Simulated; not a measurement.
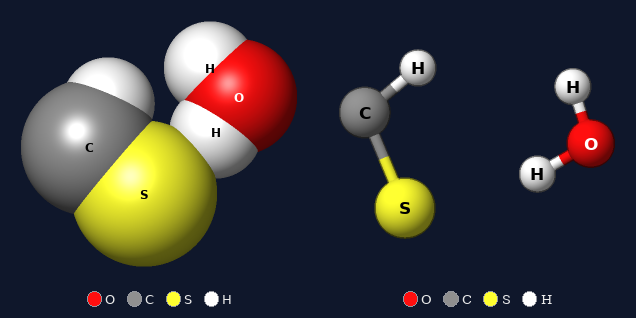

(Drawn from a calculation with the program.)

Two views of one molecule.

Charge −1, singlet.

Question: What is the molecular formula?

Answer: CH₃OS⁻, 6 atoms: 1 carbon, 3 hydrogen, 1 oxygen and 1 sulfur. Judged by distances it falls into 2 fragments: H2O, CHS.

Question: How many atoms are distinct by symmetry?

Answer: 6: 1 O, 1 C, 1 S, 1 H, 1 H, 1 H.

Timing: the PBE0-D4/def2-TZVPD run behind this (6 atoms in its input) took 20 s (wall time) on 2 threads of Arm Neoverse V2. The host was shared with other jobs. The program was a development build.
